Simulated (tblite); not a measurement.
## Run report: C4H9B2FSi, geometry relaxation (part 1 of 2)

C4H9B2FSi, computed with GFN2-xTB geometry optimisation, gas phase (tblite 0.8.0).

It belongs to a series of runs on one base structure; here: H on B replaced by F.

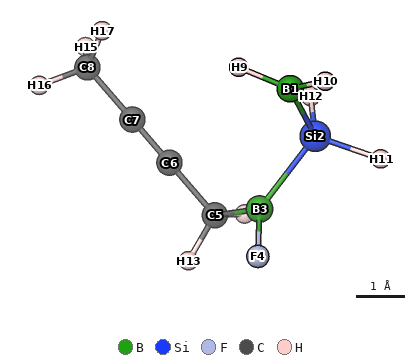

**Figure 1.** The starting structure (ball-and-stick view, seen at a tilt; atoms are numbered from 1 in the order of the input). Bond lengths as drawn: B–C 1.60 Å, B–F 1.43 Å, B–H 1.17 to 1.18 Å, B–Si 1.93 to 1.95 Å, C–C 1.21 to 1.47 Å, C–H 1.11 to 1.12 Å and H–Si 1.46 to 1.47 Å.

**Key numbers**

- outcome: converged
- total energy: −599.1305 eV
- hardware: 1 CPU thread, shared host
- wall time: 1.7 s
- peak memory: 0.18 GiB

**The input**
```
{"job": {"kind": "relax", "xc": "GFN2-xTB", "basis": "xTB"}, "charge": 0, "multiplicity": 1}
B      2.382700     1.468100    -0.342800
Si     2.068500    -0.430400    -0.538900
B      1.175400    -1.095400     1.063000
F      1.834700    -1.019800     2.329800
C     -0.300500    -1.703400     0.969400
C     -1.247200    -0.674500     0.511400
C     -2.013600     0.177600     0.138700
C     -2.941200     1.210700    -0.305500
H      1.461200     2.196000    -0.192200
H      3.469300     1.899900    -0.365600
H      3.353300    -1.135700    -0.695300
H      1.221300    -0.676400    -1.704600
H     -0.618400    -2.071000     1.969600
H     -0.298300    -2.547400     0.240100
H     -3.596300     0.803300    -1.110700
H     -3.581700     1.533900     0.554100
H     -2.376300     2.076700    -0.698300
```

The first line tells a small driver script what to run in tblite; the rest is the geometry in Å.

Launched with:
```bash
OMP_NUM_THREADS=1 python <driver script> task.json out
```

**Log**
```
step      E/eV     max force
  0    -598.78637    2.672
  1    -598.95069    1.321
  2    -598.96497    2.475
  3    -599.00605    1.356
  4    -599.02355    0.549
  5    -599.03774    0.291
  6    -599.05342    0.172
  7    -599.05891    0.191
  8    -599.07070    0.202
  9    -599.07540    0.156
 10    -599.07868    0.119
 11    -599.08055    0.109
 12    -599.08213    0.094
 13    -599.08318    0.068
 14    -599.08398    0.053
 15    -599.08457    0.064
 16    -599.08506    0.058
 17    -599.08554    0.057
 18    -599.08612    0.065
 19    -599.08681    0.061
 20    -599.08761    0.073
 21    -599.08848    0.100
 22    -599.08937    0.089
 23    -599.09023    0.063
 24    -599.09110    0.082
 25    -599.09197    0.092
 26    -599.09282    0.089
 27    -599.09361    0.060
 28    -599.09429    0.055
 29    -599.09492    0.066
 30    -599.09557    0.092
 31    -599.09634    0.086
 32    -599.09720    0.075
 33    -599.09811    0.072
 34    -599.09899    0.073
 35    -599.09971    0.089
 36    -599.10043    0.081
 37    -599.10122    0.061
 38    -599.10192    0.062
 39    -599.10246    0.059
 40    -599.10294    0.058
 41    -599.10351    0.107
 42    -599.10419    0.111
 43    -599.10531    0.083
 44    -599.10691    0.053
 45    -599.10709    0.043
 46    -599.10737    0.035
 47    -599.10759    0.033
 48    -599.10789    0.036
 49    -599.10813    0.037
 50    -599.10837    0.038
 51    -599.10863    0.044
 52    -599.10894    0.055
 53    -599.10928    0.063
 54    -599.10959    0.040
 55    -599.10986    0.046
 56    -599.11009    0.043
 57    -599.11028    0.036
 58    -599.11045    0.033
 59    -599.11059    0.031
 60    -599.11069    0.026
 61    -599.11077    0.021
 62    -599.11084    0.022
 63    -599.11092    0.022
 64    -599.11102    0.022
 65    -599.11110    0.019
 66    -599.11116    0.020
 67    -599.11121    0.019
 68    -599.11126    0.018
 69    -599.11134    0.020
 70    -599.11146    0.025
 71    -599.11160    0.031
 72    -599.11173    0.029
 73    -599.11185    0.031
 74    -599.11200    0.037
 75    -599.11224    0.068
 76    -599.11257    0.063
 77    -599.11310    0.071
 78    -599.11376    0.046
 79    -599.11410    0.041
 80    -599.11466    0.051
 81    -599.11555    0.074
 82    -599.11652    0.094
 83    -599.11727    0.081
 84    -599.11717    0.209
 85    -599.11832    0.064
 86    -599.11881    0.062
 87    -599.12098    0.080
 88    -599.12170    0.092
 89    -599.12238    0.071
 90    -599.12286    0.072
 91    -599.12345    0.048
 92    -599.12393    0.053
 93    -599.12436    0.033
 94    -599.12462    0.049
 95    -599.12491    0.036
 96    -599.12522    0.058
 97    -599.12551    0.050
 98    -599.12603    0.039
 99    -599.12630    0.041
100    -599.12647    0.040
101    -599.12662    0.034
102    -599.12674    0.032
103    -599.12688    0.039
104    -599.12703    0.037
105    -599.12715    0.028
106    -599.12725    0.063
107    -599.12731    0.122
108    -599.12747    0.034
109    -599.12769    0.074
110    -599.12786    0.076
111    -599.12799    0.041
112    -599.12807    0.024
113    -599.12817    0.049
114    -599.12830    0.066
115    -599.12846    0.059
116    -599.12859    0.047
117    -599.12868    0.022
118    -599.12877    0.033
119    -599.12886    0.032
120    -599.12894    0.017
121    -599.12902    0.023
122    -599.12910    0.030
123    -599.12918    0.033
124    -599.12930    0.025
125    -599.12946    0.038
126    -599.12967    0.051
127    -599.12987    0.045
128    -599.13005    0.033
129    -599.13017    0.027
130    -599.13028    0.020
131    -599.13037    0.027
132    -599.13042    0.019
133    -599.13044    0.011
134    -599.13046    0.010
```

**Trajectory as extended XYZ (Å, eV, eV/Å), 28 of the 135 frames kept, from step=0 to step=134**
```
17
Properties=species:S:1:pos:R:3:forces:R:3 step=0 energy=-598.78637
B     2.3827    1.4681   -0.3428   -0.2130   0.4880   0.0140
Si    2.0685   -0.4304   -0.5389    0.3650   0.2010   0.1520
B     1.1754   -1.0954    1.0630    0.7720  -0.0870   1.9860
F     1.8347   -1.0198    2.3298   -1.4040  -0.2120  -2.2630
C    -0.3005   -1.7034    0.9694    0.0330   0.0250   0.5050
C    -1.2472   -0.6745    0.5114   -0.0190  -0.0060  -0.0830
C    -2.0136    0.1776    0.1387    0.2500  -0.1960   0.1170
C    -2.9412    1.2107   -0.3055   -0.3400  -0.0660   0.0850
H     1.4612    2.1960   -0.1922    0.3400  -0.0690  -0.0430
H     3.4693    1.8999   -0.3656   -0.0960   0.1310   0.0800
H     3.3533   -1.1357   -0.6953   -0.0140  -0.2170  -0.2250
H     1.2213   -0.6764   -1.7046   -0.0370  -0.2430  -0.2640
H    -0.6184   -2.0710    1.9696   -0.0950   0.0350  -0.5980
H    -0.2983   -2.5474    0.2401   -0.1420   0.4810   0.4910
H    -3.5963    0.8033   -1.1107    0.4280   0.3290   0.5520
H    -3.5817    1.5339    0.5541    0.5030  -0.1970  -0.7190
H    -2.3763    2.0767   -0.6983   -0.3300  -0.3980   0.2130
17
Properties=species:S:1:pos:R:3:forces:R:3 step=5 energy=-599.03774
B     2.3798    1.4869   -0.3453    0.0200   0.0790  -0.0210
Si    2.0817   -0.4185   -0.5308    0.0700   0.0340  -0.0900
B     1.1826   -1.1005    1.0845    0.0150   0.0240   0.0040
F     1.7812   -1.0324    2.2713   -0.2320  -0.0880  -0.1520
C    -0.2950   -1.6880    0.9898   -0.0570   0.0130   0.0790
C    -1.2392   -0.6795    0.5123   -0.0370   0.1240  -0.0080
C    -2.0042    0.1718    0.1442    0.1480  -0.1250   0.0770
C    -2.9346    1.1956   -0.2996    0.0500  -0.0490   0.0100
H     1.4728    2.2056   -0.1933    0.0230   0.1530  -0.0070
H     3.4643    1.9153   -0.3579    0.0050   0.1750   0.0710
H     3.3518   -1.1535   -0.7146   -0.0560  -0.1230  -0.1610
H     1.2285   -0.6949   -1.7113    0.1390  -0.1360   0.0280
H    -0.6372   -2.0759    1.9514   -0.1560  -0.0110   0.0470
H    -0.3053   -2.5179    0.2705   -0.0380   0.0630   0.0740
H    -3.5805    0.8142   -1.0898    0.0200  -0.0710  -0.0070
H    -3.5623    1.5262    0.5280    0.0320  -0.0390   0.0400
H    -2.3913    2.0575   -0.6873    0.0530  -0.0210   0.0160
17
Properties=species:S:1:pos:R:3:forces:R:3 step=10 energy=-599.07868
B     2.3868    1.5168   -0.3524    0.0260   0.0200  -0.0060
Si    2.1027   -0.4029   -0.5460   -0.0570   0.0200   0.1030
B     1.1664   -1.0981    1.0669   -0.0110  -0.0480   0.0570
F     1.7386   -1.0543    2.2616    0.0650   0.0280   0.0130
C    -0.3105   -1.6911    1.0077    0.0000   0.0170  -0.0610
C    -1.2293   -0.6704    0.5250   -0.0360  -0.0460   0.0060
C    -1.9943    0.1731    0.1507   -0.0050   0.0140  -0.0010
C    -2.9262    1.1883   -0.2980    0.0420  -0.0230   0.0240
H     1.4853    2.2496   -0.1987    0.0270  -0.0080  -0.0390
H     3.4636    1.9732   -0.3321   -0.0120   0.0490   0.0460
H     3.3352   -1.1933   -0.7683   -0.0180  -0.0030  -0.0320
H     1.2682   -0.7416   -1.7155    0.0120  -0.0300  -0.0680
H    -0.6792   -2.0719    1.9672    0.0670   0.0440  -0.0600
H    -0.3236   -2.5138    0.2851   -0.0970  -0.0580   0.0310
H    -3.5674    0.7907   -1.0870    0.0450   0.0350   0.0470
H    -3.5489    1.5103    0.5385    0.0090   0.0050  -0.0560
H    -2.3744    2.0474   -0.6826   -0.0560  -0.0170  -0.0040
17
Properties=species:S:1:pos:R:3:forces:R:3 step=15 energy=-599.08457
B     2.3924    1.5228   -0.3532   -0.0020   0.0000   0.0160
Si    2.0967   -0.4002   -0.5391    0.0220   0.0270  -0.0290
B     1.1662   -1.1049    1.0706    0.0100  -0.0080  -0.0310
F     1.7430   -1.0536    2.2638   -0.0160  -0.0070  -0.0200
C    -0.3118   -1.6948    1.0023    0.0120  -0.0360   0.0240
C    -1.2343   -0.6774    0.5260    0.0170  -0.0010  -0.0160
C    -1.9902    0.1742    0.1534    0.0020   0.0200   0.0040
C    -2.9209    1.1871   -0.2950   -0.0230   0.0240  -0.0130
H     1.4905    2.2569   -0.2102   -0.0050  -0.0090  -0.0430
H     3.4633    1.9933   -0.3168   -0.0040  -0.0170   0.0290
H     3.3236   -1.1963   -0.7814   -0.0040   0.0170   0.0160
H     1.2814   -0.7521   -1.7230   -0.0050   0.0210   0.0020
H    -0.6736   -2.0641    1.9651    0.0090  -0.0150   0.0620
H    -0.3473   -2.5270    0.2919   -0.0120  -0.0290   0.0030
H    -3.5599    0.7896   -1.0827   -0.0070  -0.0150  -0.0160
H    -3.5482    1.5108    0.5350   -0.0060   0.0120   0.0120
H    -2.3780    2.0476   -0.6846    0.0120   0.0160  -0.0010
17
Properties=species:S:1:pos:R:3:forces:R:3 step=20 energy=-599.08761
B     2.3949    1.5273   -0.3480   -0.0130   0.0020  -0.0210
Si    2.0973   -0.3903   -0.5438   -0.0250  -0.0680  -0.0080
B     1.1662   -1.1152    1.0586   -0.0410   0.0110  -0.0030
F     1.7398   -1.0556    2.2532    0.0080  -0.0100  -0.0230
C    -0.3139   -1.7067    1.0062   -0.0330   0.0300  -0.0190
C    -1.2315   -0.6824    0.5217   -0.0200   0.0110   0.0460
C    -1.9833    0.1791    0.1587    0.0080  -0.0250   0.0030
C    -2.9192    1.1899   -0.2953    0.0380  -0.0250   0.0140
H     1.4884    2.2587   -0.2394   -0.0290   0.0320  -0.0220
H     3.4634    1.9978   -0.2904    0.0210  -0.0060   0.0420
H     3.3193   -1.1906   -0.7819    0.0420   0.0020   0.0040
H     1.2859   -0.7462   -1.7288   -0.0090   0.0380  -0.0080
H    -0.6616   -2.0629    1.9826   -0.0040   0.0390  -0.0510
H    -0.3685   -2.5470    0.3052    0.0110   0.0020   0.0350
H    -3.5559    0.7863   -1.0835    0.0220   0.0030   0.0190
H    -3.5491    1.5169    0.5328    0.0160  -0.0200  -0.0080
H    -2.3792    2.0528   -0.6860    0.0080  -0.0160  -0.0020
17
Properties=species:S:1:pos:R:3:forces:R:3 step=25 energy=-599.09197
B     2.3918    1.5329   -0.3482   -0.0130  -0.0220  -0.0010
Si    2.0949   -0.3917   -0.5533    0.0170   0.0750   0.0010
B     1.1550   -1.1240    1.0378    0.0390   0.0030   0.0120
F     1.7370   -1.0640    2.2283    0.0300  -0.0020   0.0170
C    -0.3229   -1.7159    1.0092    0.0180   0.0040   0.0250
C    -1.2353   -0.6880    0.5326   -0.0250  -0.0250  -0.0170
C    -1.9745    0.1815    0.1655   -0.0160   0.0050  -0.0100
C    -2.9078    1.1896   -0.2930   -0.0160   0.0080  -0.0070
H     1.4806    2.2707   -0.2933    0.0580  -0.0260  -0.0230
H     3.4627    1.9974   -0.2329   -0.0800  -0.0360   0.0270
H     3.3290   -1.1808   -0.7804   -0.0140   0.0090  -0.0060
H     1.2869   -0.7229   -1.7450    0.0000  -0.0020  -0.0420
H    -0.6517   -2.0476    1.9978   -0.0350  -0.0010   0.0360
H    -0.3950   -2.5750    0.3344   -0.0050   0.0320  -0.0260
H    -3.5415    0.7795   -1.0793    0.0030  -0.0020  -0.0120
H    -3.5429    1.5169    0.5302    0.0120  -0.0030   0.0180
H    -2.3731    2.0532   -0.6882    0.0280  -0.0160   0.0070
17
Properties=species:S:1:pos:R:3:forces:R:3 step=30 energy=-599.09557
B     2.3836    1.5323   -0.3484   -0.0070   0.0120   0.0140
Si    2.0906   -0.3822   -0.5673   -0.0440  -0.0800  -0.0070
B     1.1531   -1.1325    1.0231   -0.0110   0.0090   0.0130
F     1.7479   -1.0733    2.2079    0.0270  -0.0080  -0.0090
C    -0.3297   -1.7220    1.0202    0.0150   0.0050   0.0150
C    -1.2465   -0.7015    0.5381    0.0330   0.0170  -0.0020
C    -1.9691    0.1810    0.1703   -0.0140  -0.0200  -0.0030
C    -2.8986    1.1890   -0.2918   -0.0080   0.0010  -0.0100
H     1.4848    2.2798   -0.3589   -0.0450   0.0320  -0.0180
H     3.4428    1.9879   -0.1601    0.0390   0.0040   0.0360
H     3.3314   -1.1659   -0.7824   -0.0320   0.0080  -0.0180
H     1.2929   -0.6991   -1.7728    0.0240  -0.0210   0.0040
H    -0.6505   -2.0311    2.0202    0.0080  -0.0160  -0.0040
H    -0.4226   -2.5900    0.3592    0.0390   0.0170   0.0050
H    -3.5270    0.7744   -1.0794   -0.0290   0.0220  -0.0150
H    -3.5325    1.5170    0.5318   -0.0050   0.0130  -0.0060
H    -2.3578    2.0481   -0.6877    0.0110   0.0050   0.0060
17
Properties=species:S:1:pos:R:3:forces:R:3 step=35 energy=-599.09971
B     2.3695    1.5308   -0.3426   -0.0110  -0.0020   0.0040
Si    2.0710   -0.3879   -0.5765    0.0300   0.0840  -0.0070
B     1.1536   -1.1335    1.0248    0.0240   0.0050  -0.0120
F     1.7770   -1.0837    2.1948    0.0020  -0.0140   0.0050
C    -0.3288   -1.7171    1.0370   -0.0010   0.0010  -0.0270
C    -1.2446   -0.7026    0.5402   -0.0060   0.0290   0.0420
C    -1.9776    0.1693    0.1682   -0.0080  -0.0130  -0.0090
C    -2.8961    1.1872   -0.2956    0.0120   0.0030   0.0070
H     1.4808    2.2923   -0.4132    0.0280  -0.0210  -0.0030
H     3.4262    1.9702   -0.0906   -0.0510  -0.0180   0.0190
H     3.3204   -1.1537   -0.7936   -0.0020  -0.0230  -0.0040
H     1.3030   -0.6959   -1.8009   -0.0310  -0.0390   0.0200
H    -0.6534   -2.0275    2.0360    0.0160   0.0060  -0.0300
H    -0.4150   -2.5829    0.3729    0.0260  -0.0360   0.0220
H    -3.5302    0.7857   -1.0866    0.0040   0.0310   0.0130
H    -3.5244    1.5216    0.5302   -0.0150   0.0060  -0.0220
H    -2.3383    2.0400   -0.6824   -0.0180   0.0020  -0.0170
17
Properties=species:S:1:pos:R:3:forces:R:3 step=40 energy=-599.10294
B     2.3548    1.5347   -0.3371    0.0050  -0.0040  -0.0190
Si    2.0618   -0.3755   -0.5938    0.0000  -0.0550   0.0190
B     1.1585   -1.1368    1.0135    0.0040   0.0140  -0.0100
F     1.8009   -1.1015    2.1739   -0.0020  -0.0130  -0.0160
C    -0.3270   -1.7172    1.0460    0.0240   0.0050   0.0040
C    -1.2459   -0.7029    0.5550   -0.0060  -0.0220  -0.0370
C    -1.9826    0.1591    0.1675    0.0020   0.0260   0.0050
C    -2.8885    1.1881   -0.2967   -0.0200   0.0130  -0.0120
H     1.4843    2.3034   -0.4845    0.0120   0.0180   0.0130
H     3.3934    1.9537    0.0030   -0.0340   0.0230   0.0260
H     3.3099   -1.1453   -0.8052    0.0150  -0.0080  -0.0020
H     1.3040   -0.6982   -1.8207   -0.0440  -0.0220   0.0300
H    -0.6438   -2.0161    2.0501    0.0370   0.0080   0.0220
H    -0.4164   -2.5985    0.4022   -0.0020   0.0230  -0.0250
H    -3.5263    0.8001   -1.0899   -0.0050  -0.0210  -0.0200
H    -3.5202    1.5294    0.5231    0.0030   0.0080   0.0160
H    -2.3237    2.0356   -0.6844    0.0100   0.0060   0.0050
17
Properties=species:S:1:pos:R:3:forces:R:3 step=45 energy=-599.10709
B     2.3368    1.5347   -0.3399   -0.0150  -0.0220   0.0340
Si    2.0551   -0.3765   -0.6127   -0.0030   0.0070  -0.0120
B     1.1680   -1.1340    1.0012   -0.0020  -0.0050   0.0060
F     1.8332   -1.1302    2.1483    0.0070  -0.0060   0.0030
C    -0.3187   -1.7070    1.0537   -0.0140   0.0090  -0.0080
C    -1.2535   -0.7089    0.5563    0.0170   0.0170  -0.0070
C    -1.9885    0.1549    0.1675    0.0040  -0.0010   0.0050
C    -2.8859    1.1912   -0.3015    0.0220  -0.0060   0.0010
H     1.4975    2.3217   -0.5557   -0.0130  -0.0170  -0.0160
H     3.3305    1.9412    0.1249    0.0140   0.0090   0.0050
H     3.3056   -1.1448   -0.8212    0.0010   0.0090  -0.0130
H     1.2774   -0.7208   -1.8214   -0.0120  -0.0090   0.0150
H    -0.6134   -1.9973    2.0676   -0.0100   0.0210  -0.0070
H    -0.4084   -2.5977    0.4224   -0.0010   0.0140  -0.0130
H    -3.5237    0.8131   -1.1008    0.0110  -0.0180   0.0270
H    -3.5140    1.5421    0.5180    0.0040  -0.0140  -0.0200
H    -2.3051    2.0303   -0.6848   -0.0100   0.0120  -0.0010
17
Properties=species:S:1:pos:R:3:forces:R:3 step=50 energy=-599.10837
B     2.3299    1.5305   -0.3285    0.0100   0.0030  -0.0260
Si    2.0534   -0.3785   -0.6166   -0.0010   0.0100   0.0310
B     1.1726   -1.1346    1.0005    0.0190  -0.0160   0.0030
F     1.8425   -1.1395    2.1448    0.0010  -0.0040   0.0060
C    -0.3156   -1.7017    1.0527    0.0080   0.0050   0.0000
C    -1.2473   -0.7041    0.5528    0.0150   0.0190   0.0060
C    -1.9864    0.1576    0.1688    0.0260   0.0270  -0.0050
C    -2.8818    1.1925   -0.3030   -0.0170  -0.0010   0.0040
H     1.4967    2.3159   -0.5725   -0.0130  -0.0120   0.0090
H     3.3166    1.9415    0.1502   -0.0190  -0.0130   0.0080
H     3.3048   -1.1414   -0.8313    0.0090   0.0000  -0.0180
H     1.2631   -0.7320   -1.8133   -0.0060   0.0050  -0.0090
H    -0.6110   -1.9856    2.0678   -0.0170  -0.0130  -0.0100
H    -0.4065   -2.5907    0.4194    0.0000  -0.0060   0.0160
H    -3.5200    0.8066   -1.0970    0.0060   0.0000  -0.0240
H    -3.5132    1.5413    0.5136   -0.0070   0.0090   0.0190
H    -2.3048    2.0344   -0.6865   -0.0130  -0.0130  -0.0100
17
Properties=species:S:1:pos:R:3:forces:R:3 step=55 energy=-599.10986
B     2.3224    1.5251   -0.3252   -0.0260  -0.0110  -0.0140
Si    2.0523   -0.3821   -0.6154    0.0150  -0.0320  -0.0300
B     1.1858   -1.1416    1.0049   -0.0070   0.0020   0.0140
F     1.8567   -1.1537    2.1478    0.0100  -0.0130   0.0180
C    -0.3078   -1.6921    1.0519    0.0010  -0.0120   0.0140
C    -1.2313   -0.6879    0.5500    0.0070  -0.0040  -0.0040
C    -1.9739    0.1717    0.1682   -0.0050  -0.0060   0.0060
C    -2.8832    1.1940   -0.3041    0.0160   0.0110  -0.0120
H     1.4878    2.3028   -0.5851   -0.0110   0.0210   0.0060
H     3.2936    1.9362    0.1812    0.0050   0.0070   0.0060
H     3.3055   -1.1362   -0.8523    0.0010  -0.0010  -0.0090
H     1.2445   -0.7435   -1.8005    0.0160   0.0210   0.0070
H    -0.6166   -1.9773    2.0623    0.0060  -0.0050   0.0170
H    -0.4010   -2.5811    0.4187   -0.0100   0.0020  -0.0060
H    -3.5143    0.7990   -1.1002   -0.0090   0.0000   0.0190
H    -3.5151    1.5424    0.5134    0.0030  -0.0140  -0.0220
H    -2.3124    2.0364   -0.6936   -0.0120   0.0360  -0.0110
17
Properties=species:S:1:pos:R:3:forces:R:3 step=60 energy=-599.11069
B     2.3154    1.5217   -0.3255   -0.0010  -0.0030   0.0190
Si    2.0554   -0.3884   -0.6160   -0.0060   0.0110   0.0110
B     1.1916   -1.1470    1.0098    0.0050  -0.0070  -0.0040
F     1.8627   -1.1633    2.1530   -0.0020  -0.0090  -0.0070
C    -0.3053   -1.6905    1.0546   -0.0080   0.0110  -0.0020
C    -1.2218   -0.6807    0.5486   -0.0110   0.0070   0.0110
C    -1.9652    0.1796    0.1691    0.0090   0.0060  -0.0130
C    -2.8795    1.1967   -0.3069    0.0000  -0.0050   0.0010
H     1.4805    2.2992   -0.5883    0.0000   0.0000   0.0040
H     3.2817    1.9348    0.1919   -0.0210  -0.0030  -0.0150
H     3.3096   -1.1348   -0.8658    0.0040  -0.0090  -0.0020
H     1.2401   -0.7413   -1.7968    0.0070  -0.0010  -0.0090
H    -0.6197   -1.9747    2.0640    0.0130   0.0000   0.0020
H    -0.4049   -2.5772    0.4186    0.0040   0.0010   0.0070
H    -3.5116    0.7925   -1.0975    0.0060   0.0030  -0.0060
H    -3.5153    1.5391    0.5096    0.0050   0.0050   0.0010
H    -2.3208    2.0461   -0.7002   -0.0050  -0.0080   0.0020
```

Hardware: one thread of Arm Neoverse N1. The machine was shared with other jobs.
